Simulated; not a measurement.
# Simulated STM of Pt(110)-(1x2)-Se, hollow site, part 2 of 3

Wanted: filled- and empty-state images of Pt(110)-(1x2)-Se, hollow site.

Plane-wave DFT, PBEsol, built-in PAW (the session's first sound run).

So far, work function, upper face (eV): step 2 (relaxing the slab) 4.80.

## (3) Images and spectra

This step: plane-wave DFT, PBEsol, built-in PAW; Tersoff-Hamann images.

In the Tersoff-Hamann model the current follows the density of the states between the Fermi level and the bias, at the tip's place. That density is a faint tail, so the mesh is dense, empty bands are added and converged tightly, and narrow windows give the spectrum.

The input, input.yaml:

```yaml
crystal:
  lattice:
    - [7.84, 0.0, 0.0]
    - [0.0, 2.7718585823, 0.0]
    - [0.0, 0.0, 23.5700426489]
  atoms:
    - { symbol: Pt, position: [0.0, 0.0, 0.3606272643] }
    - { symbol: Pt, position: [0.5, 0.0, 0.3606272643] }
    - { symbol: Pt, position: [0.25, 0.5, 0.4194277218] }
    - { symbol: Pt, position: [0.75, 0.5, 0.4194277218] }
    - { symbol: Pt, position: [-0.0085782778, 0.0, 0.4781464602] }
    - { symbol: Pt, position: [0.5085782778, 0.0, 0.4781464602] }
    - { symbol: Pt, position: [0.25, 0.5, 0.5333087685] }
    - { symbol: Pt, position: [0.75, 0.5, 0.5457187714] }
    - { symbol: Pt, position: [0.002331252, 0.0, 0.5973663289] }
    - { symbol: Pt, position: [0.497668748, 0.0, 0.5973663289] }
    - { symbol: Se, position: [0.25, 0.5, 0.640851599] }
kpoints:
  mp_grid: { grid: [8, 22, 1] }
hamiltonian:
  xc: pbesol
scf:
  occupations: { method: fermi_dirac, width: 0.05 }
  convergence: { dr2_threshold: 1.0e-09 }
  n_extra_bands: 23
efield:
  axis: 3
  dipole_correction: true
  ramp_position: 0.97
  ramp_width: 0.06
output:
  band_densities:
    - { e_range: [-0.05, 0] }
    - { e_range: [-0.4, 0] }
    - { e_range: [-1.2, 0] }
    - { e_range: [0, 0.05] }
    - { e_range: [0, 0.4] }
    - { e_range: [0, 1.2] }
    - { e_range: [-2.0, -1.8] }
    - { e_range: [-1.8, -1.6] }
    - { e_range: [-1.6, -1.4] }
    - { e_range: [-1.4, -1.2] }
    - { e_range: [-1.2, -1.0] }
    - { e_range: [-1.0, -0.8] }
    - { e_range: [-0.8, -0.6] }
    - { e_range: [-0.6, -0.4] }
    - { e_range: [-0.4, -0.2] }
    - { e_range: [-0.2, 0.0] }
    - { e_range: [0.0, 0.2] }
    - { e_range: [0.2, 0.4] }
    - { e_range: [0.4, 0.6] }
    - { e_range: [0.6, 0.8] }
    - { e_range: [0.8, 1.0] }
    - { e_range: [1.0, 1.2] }
    - { e_range: [1.2, 1.4] }
    - { e_range: [1.4, 1.6] }
    - { e_range: [1.6, 1.8] }
    - { e_range: [1.8, 2.0] }
  band_residual_tolerance: 0.0001
  dos: { projected: true, e_range: [-5, 4] }
  write_potential: true
  write_density: true
  volumetric_format: npy
```

Started as:

```sh
$ dft run input.yaml --threads 4 --pin off --max-ram 6144MiB --backend cpu --events-out ev --progress --plain --runs-dir out
```

Numbers of over 12 decimals in the logs are rounded to 6 here.

The program printed:

```text
[...]
Crystal: 11 atoms, lattice volume = 512.209 Å³
Basis set: ecut = 420 eV, 10001 PW (Γ)
Bands: 121, of which v1, the nominal top of the filled ones, is band 98 counted from 1 (97 counted from 0)
Symmetry: 4 space group operations
[...]
k-points: 60 of 176
[...]
SCF iter   1: F=—  HF=-129257.662363 eV  |F-HF|=—  |Δ(HF+E_count)|=         —  Δρ=9.91e-3  dr2=4.91e0  ethr=1.77e-3  p=0.037 e·Å  D=1.30e-2 V/Å  ΔV_dip=-0.31 eV  dr2_dipole=1.60e0  V_vac-E_F(+/−)=4.77/5.07 eV  ⟨swp⟩=7.8  Hψ=31091  notcnv=0  defer=399
[...]
SCF iter  14: F=-129257.555908 eV  HF=-129257.555908 eV  |F-HF|=2.33e-10  |Δ(HF+E_count)|=  4.66e-10  Δρ=1.44e-7  dr2=2.76e-10  ethr=1.00e-12  p=0.074 e·Å  D=2.60e-2 V/Å  ΔV_dip=-0.61 eV  dr2_dipole=2.22e-11  V_vac-E_F(+/−)=4.81/5.42 eV  ⟨swp⟩=3.8  Hψ=15673  notcnv=0
SCF 1 converged in 14 iterations: F = -129257.555908 eV  dr2 = 2.76e-10
[...]
SCF converged after 14 iterations
Free energy (F): -129257.555908 eV
[...]
Internal energy: -129257.410069 eV  (E = F + TS)
E sigma→0 (E₀):  -129257.482989 eV
Entropy (-TS):   -0.145839 eV (-13.258 meV/atom)
Fermi energy:    3.833751 eV
Dipole field:    D = 0.025991 V/Å  (p = 0.073572 e·Å, saw-weighted, corrected)
Work function:   Φ+ = 4.8096 eV   Φ− = 5.4222 eV
[...]
--- Band table (eV; the first three rows and the last of 60) ---
  k-point 0: bands = [... 94 lower, 3.4425, 3.5041, 3.5234, 3.5715, 3.6596, 3.7329, 3.7828, 3.8649, ... 19 higher]
  k-point 1: bands = [... 94 lower, 3.3566, 3.4447, 3.4869, 3.5944, 3.7032, 3.7427, 3.7865, 3.8786, ... 19 higher]
  k-point 2: bands = [... 94 lower, 3.2646, 3.3135, 3.3876, 3.4458, 3.6993, 3.8537, 3.8792, 4.0256, ... 19 higher]
  k-point 59: bands = [... 94 lower, 4.0411, 4.0883, 4.2097, 4.6385, 4.7213, 5.8978, 5.9381, 5.9544, ... 19 higher]
--- Band densities, each state counted as filled ---
  window                                       electrons  max residual (eV)  cut levels
  e_range: [-0.05, 0]                           1.056818             4.8e-6           0
  e_range: [-0.4, 0]                            7.511364             4.8e-6           0
  e_range: [-1.2, 0]                           20.613636             4.8e-6           0
  e_range: [0, 0.05]                            0.875000             8.1e-6           0
  e_range: [0, 0.4]                             5.420455             3.7e-5           0
  e_range: [0, 1.2]                             8.931818             4.9e-5           0
  e_range: [-2, -1.8]                           3.022727             1.7e-6           0
  e_range: [-1.8, -1.6]                         3.056818             1.7e-6           0
  e_range: [-1.6, -1.4]                         3.386364             1.8e-6           0
  e_range: [-1.4, -1.2]                         3.159091             1.8e-6           0
  e_range: [-1.2, -1]                           3.011364             1.8e-6           0
  e_range: [-1, -0.8]                           2.886364             1.8e-6           0
  e_range: [-0.8, -0.6]                         3.465909             1.7e-6           0
  e_range: [-0.6, -0.4]                         3.738636             1.9e-6           0
  e_range: [-0.4, -0.2]                         3.647727             1.8e-6           0
  e_range: [-0.2, 0]                            3.863636             4.8e-6           0
  e_range: [0, 0.2]                             3.193182             3.6e-5           0
  e_range: [0.2, 0.4]                           2.227273             3.7e-5           0
  e_range: [0.4, 0.6]                           1.090909             3.8e-5           0
  e_range: [0.6, 0.8]                           1.136364             4.7e-5           0
  e_range: [0.8, 1]                             0.704545             4.0e-5           0
  e_range: [1, 1.2]                             0.579545             4.9e-5           0
  e_range: [1.2, 1.4]                           0.704545             3.2e-5           0
  e_range: [1.4, 1.6]                           0.727273             4.6e-5           0
  e_range: [1.6, 1.8]                           0.636364             4.3e-5           0
  e_range: [1.8, 2]                             0.784091             3.6e-5           0
```

Elapsed: 1.9 min, on 4 threads of AMD EPYC 9R14 (Zen 4), shared host; peak memory 4.1 GiB; 7.6 min of CPU time.

Reading the cycles: dr2 is the Hartree energy of the density residual (eV), the measure of convergence; HF is the Harris–Foulkes estimate of the energy, which meets the free energy F at convergence.

Numbers from this step:

- energy at zero smearing: -129257.4830 eV
- work function, upper face: 4.810 eV
- work function, lower face: 5.422 eV
- dipole along the normal: 0.07357 e·Å
- decay constant at -0.05 V: 1.272 Å⁻¹
- decay constant at -0.4 V: 1.273 Å⁻¹
- decay constant at -1.2 V: 1.284 Å⁻¹
- decay constant at +0.05 V: 1.249 Å⁻¹
- decay constant at +0.4 V: 1.242 Å⁻¹
- decay constant at +1.2 V: 1.176 Å⁻¹
- step between the vacuum levels: -0.6126 eV

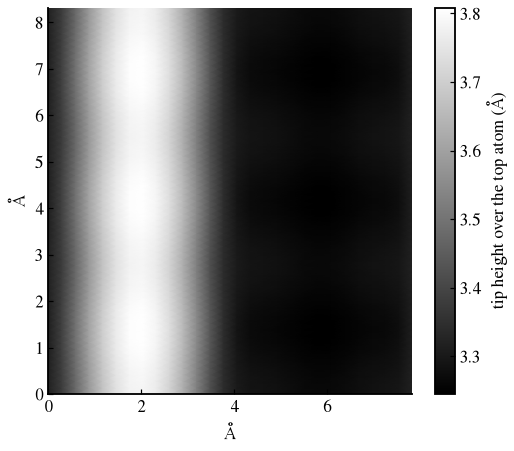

Tip height over the top atom over a1 and a2. Constant current at the density 6.705e-07 e/Å^3, sample bias +0.05 V. The cell is repeated, with its origin at the lower left corner.

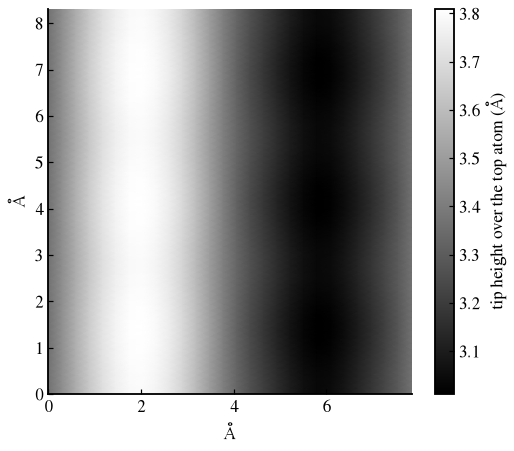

Tip height over the top atom over a1 and a2. Constant current at the density 7.338e-06 e/Å^3, sample bias +0.4 V. The cell is repeated, with its origin at the lower left corner.

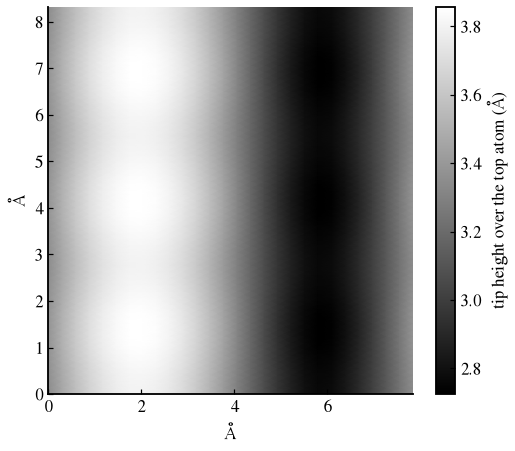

Tip height over the top atom over a1 and a2. Constant current at the density 3.396e-05 e/Å^3, sample bias +1.2 V. The cell is repeated, with its origin at the lower left corner.

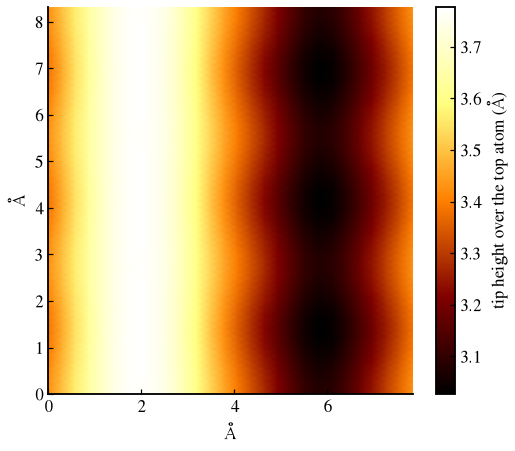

Tip height over the top atom over a1 and a2. Constant current at the density 1.487e-05 e/Å^3, sample bias -1.2 V. The cell is repeated, with its origin at the lower left corner.

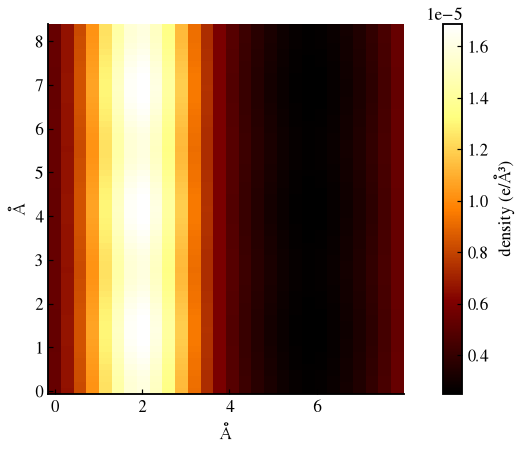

Density over a1 and a2. Constant height 3.5 Å over the top atom, sample bias +0.4 V. The cell is repeated, with its origin at the lower left corner.

Table of local density of states 4 A over the top atom by energy, zero at the Fermi level; values in e/(Å³ eV):

```csv
energy (eV),mean over the cell,over Se (atom 11),over Pt (atom 9)
-1.90,1.7e-6,3.5e-6,1.5e-6
-1.70,2.2e-6,6.1e-6,1.5e-6
-1.50,2.2e-6,6.0e-6,1.3e-6
-1.30,1.8e-6,3.7e-6,1.5e-6
-1.10,2.0e-6,4.6e-6,1.6e-6
-0.90,3.6e-6,8.5e-6,2.8e-6
-0.70,4.0e-6,9.2e-6,3.0e-6
-0.50,2.1e-6,2.5e-6,2.5e-6
-0.30,3.9e-6,5.6e-6,4.0e-6
-0.10,5.0e-6,1.0e-5,3.6e-6
-0.03,4.5e-6,7.9e-6,3.2e-6
0.03,3.8e-6,8.0e-6,2.7e-6
0.10,4.2e-6,8.5e-6,3.2e-6
0.30,6.4e-6,1.4e-5,5.1e-6
0.50,1.2e-5,3.1e-5,8.7e-6
0.70,1.1e-5,2.7e-5,8.7e-6
0.90,9.9e-6,2.3e-5,7.7e-6
1.10,8.3e-6,1.5e-5,7.7e-6
1.30,1.1e-5,2.0e-5,9.9e-6
1.50,1.3e-5,2.7e-5,1.2e-5
1.70,2.1e-5,3.9e-5,1.7e-5
1.90,2.3e-5,5.2e-5,1.7e-5
```

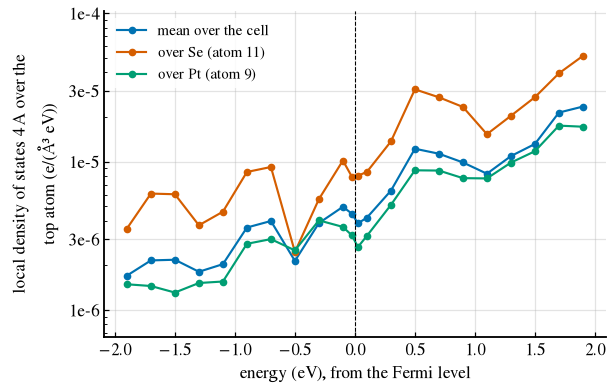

Local density of states 4 A over the top atom, plotted against energy.

States from -1.2 to 0 eV. Planar mean of the window's density against height over the top atom:

```csv
height over the top atom (Å),planar mean of the window's density (e/Å³)
1.50,0.00239
1.75,0.00128
2.00,6.8e-4
2.25,3.6e-4
2.50,1.9e-4
2.75,1.0e-4
3.00,5.3e-5
3.25,2.8e-5
3.50,1.5e-5
3.75,7.8e-6
4.00,4.1e-6
4.25,2.2e-6
4.50,1.1e-6
4.75,6.0e-7
5.00,3.2e-7
5.25,1.7e-7
5.50,8.8e-8
5.75,4.7e-8
6.00,2.5e-8
6.25,1.3e-8
6.50,7.1e-9
6.75,3.8e-9
```

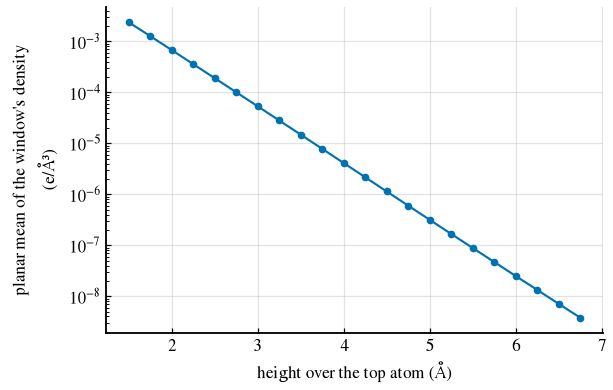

Planar mean of the window's density against height over the top atom.

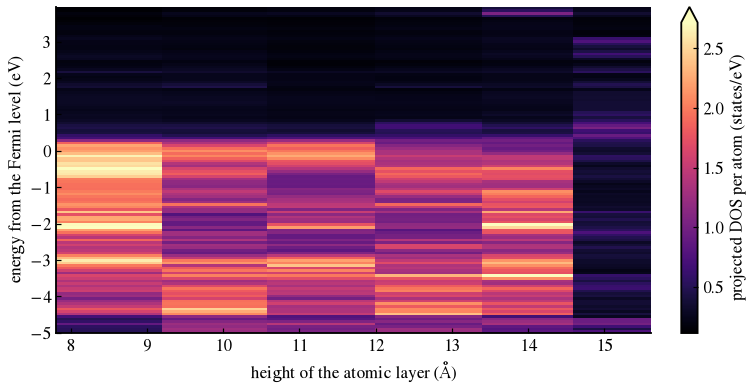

Projected DOS per atom over height of the atomic layer and energy from the Fermi level. Layers: Pt2 Pt2 Pt2 Pt2 Pt2 Se from below.

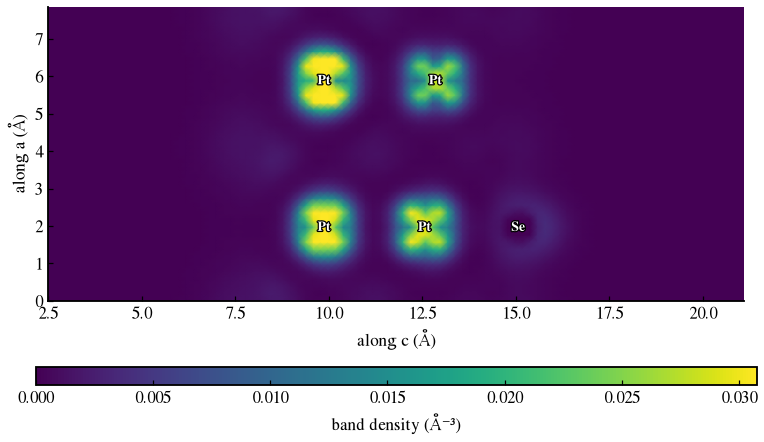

Band density in the ca plane at fractional y = 0.500, with atoms of Pt and Se within 0.2 Å of it. The far vacuum is left out of the map.

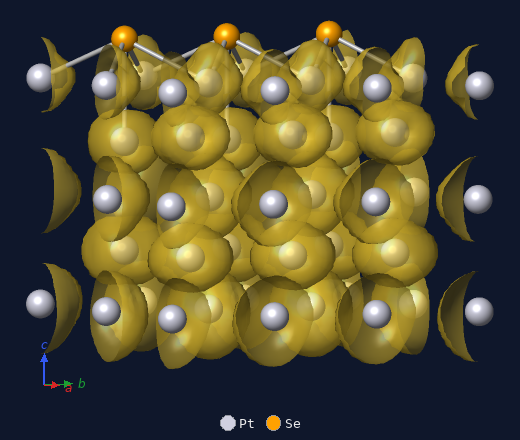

Surface of band density = 0.009 Å⁻³, which holds about 70 % of the integral of its size. 1×3×1 cells are drawn. Bonds to atoms that aren't drawn are left out.

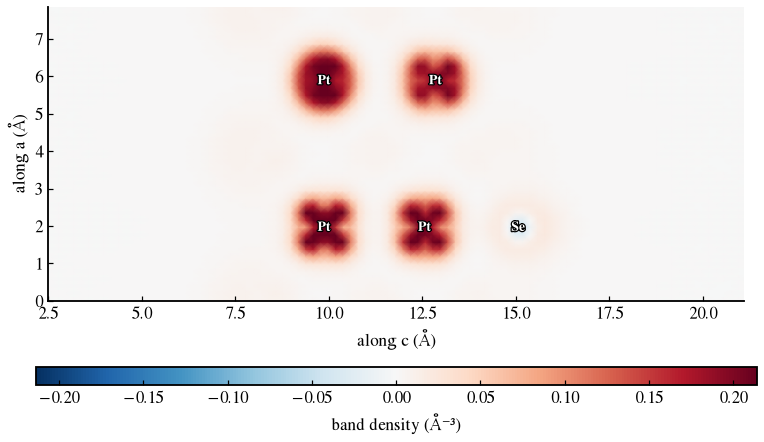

Band density in the ca plane at fractional y = 0.500, with atoms of Pt and Se within 0.2 Å of it. The far vacuum is left out of the map.

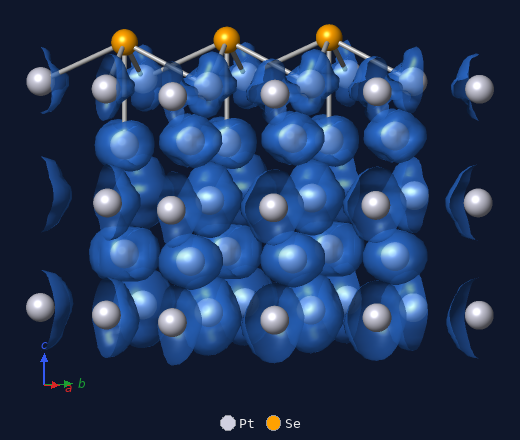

Surface of band density = 0.13 Å⁻³, which holds about 50 % of the integral of its size. 1×3×1 cells are drawn. Bonds to atoms that aren't drawn are left out.

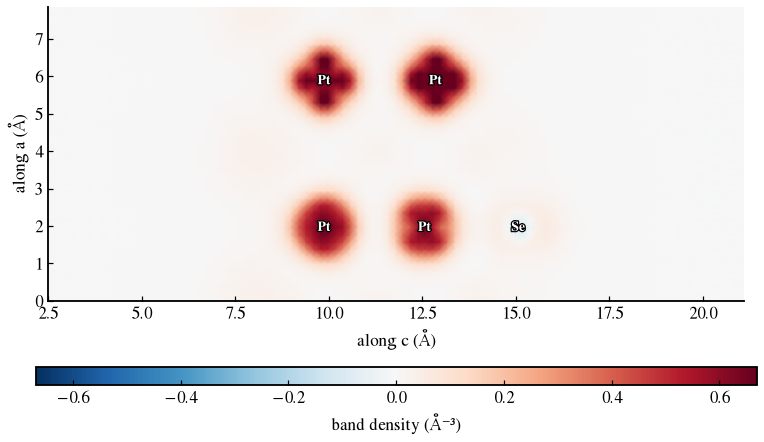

Band density in the ca plane at fractional y = 0.500, with atoms of Pt and Se within 0.2 Å of it. The far vacuum is left out of the map.

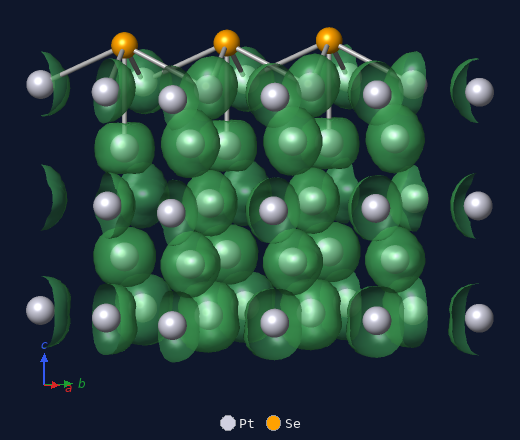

Surface of band density = 0.35 Å⁻³, which holds about 50 % of the integral of its size. 1×3×1 cells are drawn. Bonds to atoms that aren't drawn are left out.

By hand: a state at energy E under a flat barrier decays with κ = 0.512 √(barrier in eV) Å⁻¹. For the window at +0.05 V the mean barrier is 4.81 − (+0.03) = 4.78 eV, so κ = 1.12 Å⁻¹ for states at the zone centre; the fit gives 1.25 Å⁻¹. It is larger, as for states with momentum along the surface, which decay faster.

Over the biases and setpoints the corrugation runs from 0.43 to 1.1 Å.

(Part 2 of 3 ends here.)

[Logs are printed without paths, hosts, clocks, repeated set-up lines and the standing remarks that a program may print on its own settings, such as how far it seeks lower states.]

[Hosts, paths, dates, database ids (printed as entryN), source tags and the programs' standing remarks are cut or masked in the printed files.]
